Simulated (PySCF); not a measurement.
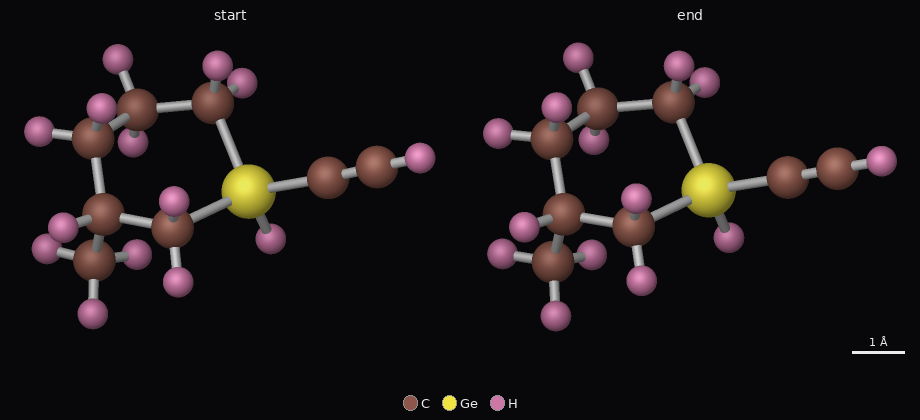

The structure of C8H14Ge before (left) and after (right) a relaxation, at one scale.

A ball-and-stick model, seen at a tilt.

The start comes from GFN2-xTB.

The calculation used PBE0-D3(BJ)/def2-SVP geometry optimisation, gas phase (PySCF). 

Question: Summarise the run.

Answer: The atom that moves furthest after the best rigid fit is an H atom (0.15 Å). Largest moves by element: H 0.15 Å, C 0.05 Å, Ge 0.03 Å. Near-neighbour distances that change, for instance: Ge–H 1.515 → 1.542 Å, C–Ge 1.979 → 1.957 Å, C–H 1.053 → 1.076 Å, C–C 1.203 → 1.217 Å. After 6 geometry steps the energy has fallen by 0.090 eV.

Time and hardware: the PBE0-D3(BJ)/def2-SVP geometry optimisation behind this (23 atoms in its input) took 4.8 min (wall time) on one thread of Intel Xeon Platinum 8375C, with a peak memory of 1.1 GiB. The host was shared with other jobs.
